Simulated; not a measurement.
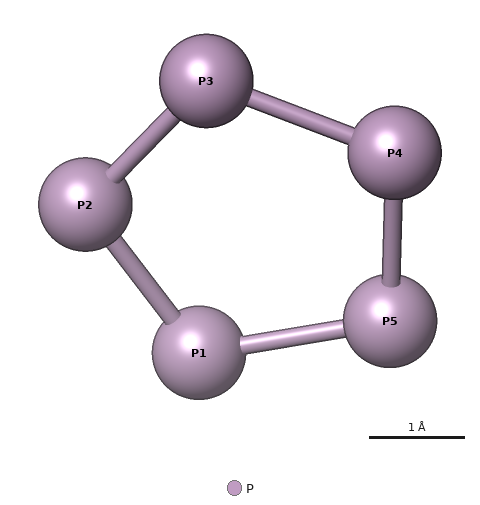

**Figure 1.** The structure as given in the input (ball-and-stick view, seen at a tilt; atoms are numbered from 1 in the order of the input). Bond lengths as drawn: P–P 2.12 Å.

# Geometry relaxation, with input and output: P$_{5}$ (charge −1)

P$_{5}$, charge −1, computed with RKS PBE0-D4/def2-SVPD.

Figures and captions count atoms from 1; the log counts them from 0 in places.

### Input file
```yaml
crystal:
  periodic: [false, false, false]
  atoms:
    - { symbol: P, position_ang: [0.308812, -0.830258, -1.574398] }
    - { symbol: P, position_ang: [1.365756, -1.160813, 0.238701] }
    - { symbol: P, position_ang: [0.5347, 0.113346, 1.72176] }
    - { symbol: P, position_ang: [-1.03484, 1.2306, 0.825976] }
    - { symbol: P, position_ang: [-1.174427, 0.647125, -1.212039] }
total_charge: -1
basis:
  gaussian: { orbitals: def2-SVPD }
hamiltonian:
  xc: pbe0
  dispersion: d4
output:
  forces: true
relax:
  f_tol: 0.003
  max_steps: 120
```

Run on 1 thread of Arm Neoverse V2, 24 GiB of memory available, shared host.

Run as:
```bash
dft run input.yaml --threads 1 --pin off --max-ram 2560MiB --backend cpu --events-out ev --progress --plain --runs-dir out
```

### The program's output
```
The last accepted step is kept in [file] (removed where the run ends without a failure and the disk answers)
Engine: dft, aarch64-unknown-linux-gnu
Functional definition: PBE0
  parameter a = 0.25
  parameter kappa = 0.804
  parameter beta = 0.06672455060314922
  exchange = (1 - a)*pbe_x(kappa = kappa, mu = beta*pi^2/3) + a*exact_x
  correlation = pbe_c(beta = beta)
1175 factors; integrals over basis functions are off by at most 2.5e-4 eV
mean field evaluation 1: about -46415.2851 eV, gradient 1.0e1 eV
mean field evaluation 2: about -46415.1612 eV, gradient 1.2e1 eV
mean field evaluation 4: about -46415.6631 eV, gradient 2.7e-2 eV
mean field evaluation 8: about -46415.6672 eV, gradient 5.9e-3 eV
mean field -46415.66722876 eV, -1705.7443089879 hartree, gradient 2.3e-5 eV, S^2 0.000000; 0 other end points of the search recorded, 0 dependent functions left out
the calculation of the forces begins
reference -46415.66725758 eV, -1705.7443100468 hartree; 38, 38 occupied and 82, 82 virtual orbitals, 1175 factors
relax step   1: F+E_penalty+E_count = -46416.03268900 eV  Δ(F+E_penalty+E_count) = +0.000e0 eV  max|allowed force component| = 4.206e-1 eV/Å  Δτ_max = 0.0000 Å  (24 SCF iters, accepted)
these checks for a lower state are left out or cut short: starts, cluster_reference, orbital_swaps, neighbouring_geometries, increment
1175 factors; integrals over basis functions are off by at most 2.3e-4 eV
mean field evaluation 16: about -46415.6855 eV, gradient 1.7e-2 eV
mean field -46415.68555085 eV, -1705.7449823121 hartree, gradient 1.5e-5 eV, S^2 0.000000; 0 other end points of the search recorded, 0 dependent functions left out
the calculation of the forces begins
reference -46415.68557942 eV, -1705.7449833622 hartree; 38, 38 occupied and 82, 82 virtual orbitals, 1175 factors
relax step   2: F+E_penalty+E_count = -46416.05295828 eV  Δ(F+E_penalty+E_count) = -2.027e-2 eV  max|allowed force component| = 5.001e-2 eV/Å  Δτ_max = 0.0196 Å  (26 SCF iters, accepted)
these checks for a lower state are left out or cut short: starts, cluster_reference, orbital_swaps, neighbouring_geometries, increment
1175 factors; integrals over basis functions are off by at most 2.2e-4 eV
mean field -46415.68557431 eV, -1705.7449831741 hartree, gradient 1.2e-5 eV, S^2 0.000000; 0 other end points of the search recorded, 0 dependent functions left out
the calculation of the forces begins
reference -46415.68560286 eV, -1705.7449842234 hartree; 38, 38 occupied and 82, 82 virtual orbitals, 1175 factors
relax step   3: F+E_penalty+E_count = -46416.05312817 eV  Δ(F+E_penalty+E_count) = -1.699e-4 eV  max|allowed force component| = 5.034e-4 eV/Å  Δτ_max = 0.0030 Å  (24 SCF iters, accepted)
1175 factors; integrals over basis functions are off by at most 2.2e-4 eV
mean field evaluation 32: about -46415.6856 eV, gradient 2.3e-2 eV
```

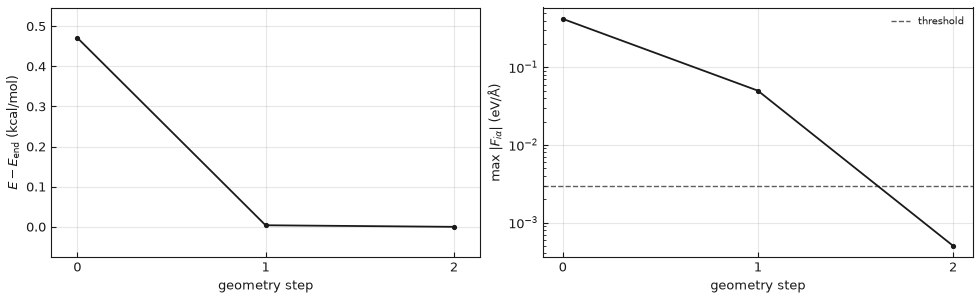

**Figure 2.** Progress of the relaxation, step by step (the first geometry is step 0 here and step 1 in the log).

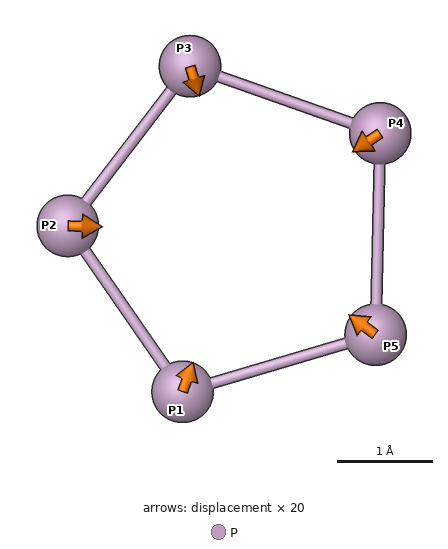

**Figure 3.** The starting structure with the displacements as orange arrows, magnified 20 times (ball-and-stick view, seen on its broad side). The two geometries are laid on each other by the best rigid fit. The largest move after the best rigid fit is that of P2, 0.019 Å. Among the contacts that change: P1–P2 2.125 → 2.104 Å. After 2 geometry steps the energy has fallen by 0.47 kcal/mol. Largest force component: 0.42 eV/Å at the start, 0.0005 eV/Å at the end. (Atoms are counted from 1 in the order of the input.)

```
mean field -46415.68557431 eV, -1705.7449831741 hartree, gradient 1.2e-5 eV, S^2 0.000000; 1 other end points of the search recorded, 0 dependent functions left out
the calculation of the forces begins
reference -46415.68560286 eV, -1705.7449842234 hartree; 38, 38 occupied and 82, 82 virtual orbitals, 1175 factors
Total energy: -46416.05315672 eV, -1705.7584915786 hartree
Atom 0 at     0.305760    -0.822327    -1.559583 Å, force    -0.000014     0.000211     0.000503 eV/Å
Atom 1 at     1.351524    -1.148688     0.236210 Å, force    -0.000140     0.000046    -0.000104 eV/Å
Atom 2 at     0.529533     0.112377     1.705579 Å, force    -0.000189     0.000046    -0.000503 eV/Å
Atom 3 at    -1.024260     1.218163     0.817877 Å, force     0.000176    -0.000234    -0.000109 eV/Å
Atom 4 at    -1.162556     0.640475    -1.200083 Å, force     0.000167    -0.000069     0.000213 eV/Å
Dipole moment:    -0.000000     0.000000    -0.000001 e Å
```

### Trajectory as extended XYZ (Å, eV, eV/Å), 3 frames, from step=1 to step=3
```
5
Properties=species:S:1:pos:R:3:forces:R:3 step=1 energy=-46416.03269
P     0.3088   -0.8303   -1.5744   -0.0774   0.2045   0.3846
P     1.3658   -1.1608    0.2387   -0.3476   0.2955  -0.0609
P     0.5347    0.1133    1.7218   -0.1327  -0.0259  -0.4206
P    -1.0348    1.2306    0.8260    0.2620  -0.3097  -0.2039
P    -1.1744    0.6471   -1.2120    0.2956  -0.1644   0.3008
5
Properties=species:S:1:pos:R:3:forces:R:3 step=2 energy=-46416.05296
P     0.3060   -0.8234   -1.5622   -0.0040   0.0198   0.0464
P     1.3510   -1.1482    0.2362   -0.0100   0.0083  -0.0024
P     0.5302    0.1128    1.7085   -0.0118  -0.0067  -0.0500
P    -1.0243    1.2185    0.8186    0.0108  -0.0167  -0.0195
P    -1.1628    0.6404   -1.2010    0.0150  -0.0047   0.0256
5
Properties=species:S:1:pos:R:3:forces:R:3 step=3 energy=-46416.05313
P     0.3058   -0.8223   -1.5596    0.0000   0.0002   0.0005
P     1.3515   -1.1487    0.2362   -0.0001   0.0000  -0.0001
P     0.5295    0.1124    1.7056   -0.0002   0.0000  -0.0005
P    -1.0243    1.2182    0.8179    0.0002  -0.0002  -0.0001
P    -1.1626    0.6405   -1.2001    0.0002  -0.0001   0.0002
```

### Summary

| quantity | value |
| --- | --- |
| outcome | converged |
| total energy | −46416.0532 eV |
| mean-field energy | −46415.6856 eV |
| largest force (length of the vector) at the end | 0.001 eV/Å |
| wall time | 28 s |
| peak memory | 0.31 GiB |
